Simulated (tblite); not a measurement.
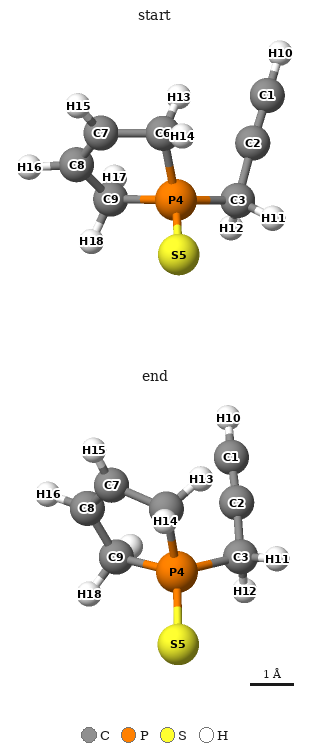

The structure of C7H9PS before (top) and after (bottom) a relaxation, at one scale.

The picture is a ball-and-stick view, seen at a tilt.

Method: GFN2-xTB geometry optimisation, gas phase in tblite. 

What changed between the two?

Answer. The atom that moves furthest after the best rigid fit is H10 (1.36 Å). Largest moves by element: H 1.36 Å, C 0.92 Å, S 0.69 Å, P 0.31 Å. Among the contacts that change: P4–S5 1.721 → 1.937 Å, C3–P4 1.786 → 1.859 Å, P4–C9 1.798 → 1.855 Å, C8–H16 1.128 → 1.079 Å. Bond angles that change, for instance: C3–P4–C9 114.9° → 105.5°, C3–P4–C6 114.2° → 105.5°, S5–P4–C6 110.7° → 117.2°. Among other motions, torsion angles change about C3–P4 by about 30°, P4–C6 by about 25°, P4–C9 by about 25°. After 85 geometry steps the energy has fallen by 1.819 eV. The run took 0.76 s on 1 thread of Arm Neoverse V1 (shared host).
